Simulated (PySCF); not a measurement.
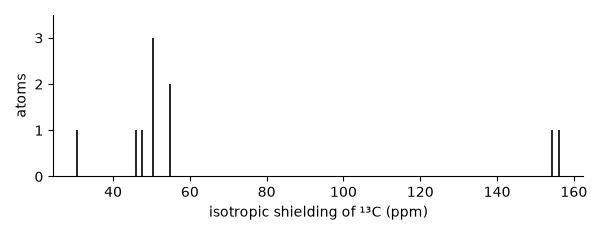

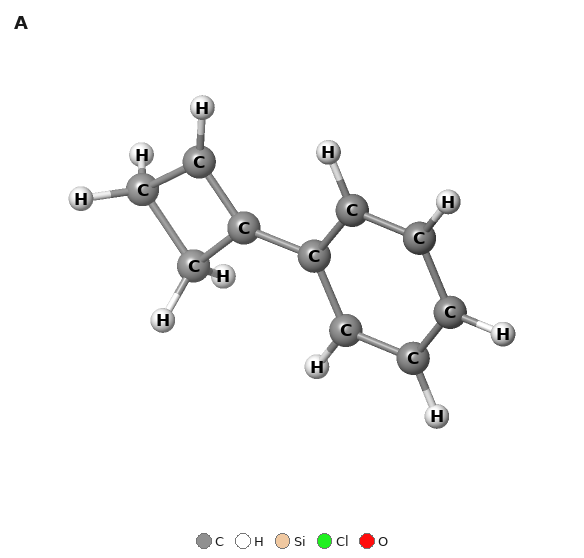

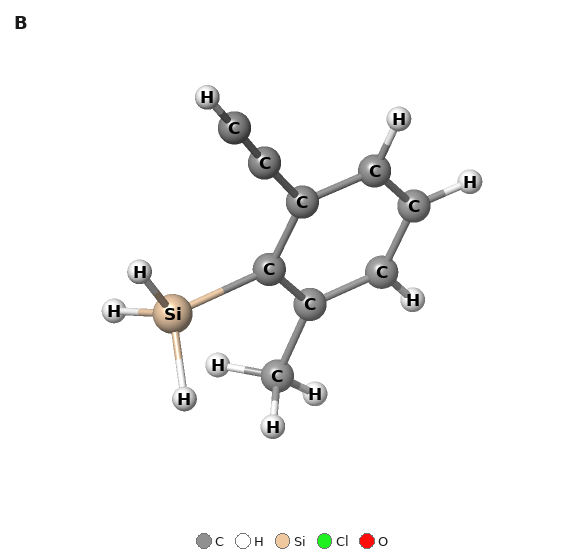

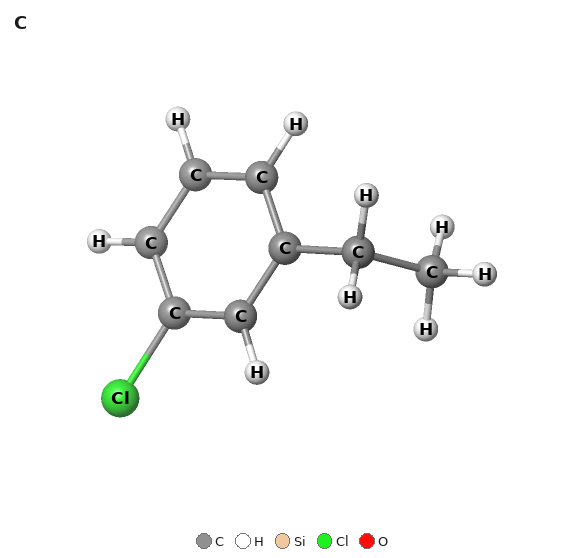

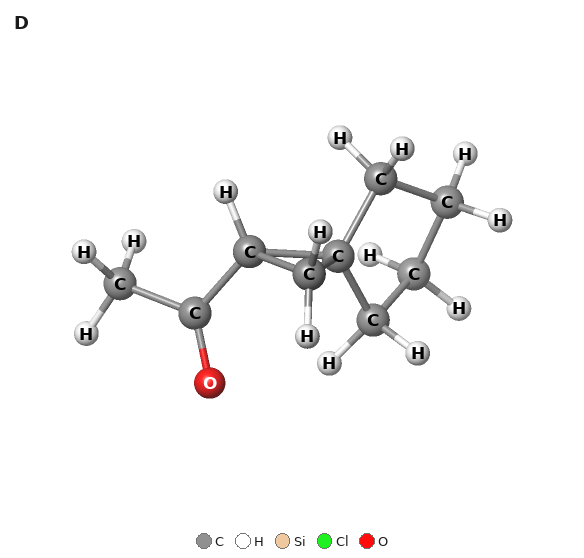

The sticks are computed shieldings of one of the molecules, for one fixed geometry (PBE0-D3(BJ)/def2-SVP) with near-equal lines merged to their mean. Low shielding means a high chemical shift. Method: GIAO PBE0/pcSseg-1 NMR shielding, non-relativistic, IEF-PCM chloroform (PySCF 2.14.0).

**Match the spectrum to a structure.**

A, `C1=C(c2ccccc2)CC1`. Its 10 C atoms give lines at 30.7, 46.0, 47.5, 50.5 (3 atoms), 54.8 (2 atoms), 154.3, 156.2 ppm.

Run times: 4 timed runs behind this (PBE0/pcSseg-1 NMR shielding; inputs of 18 to 24 atoms) took 37 to 54 s of wall time each, on one thread (processor not recorded).
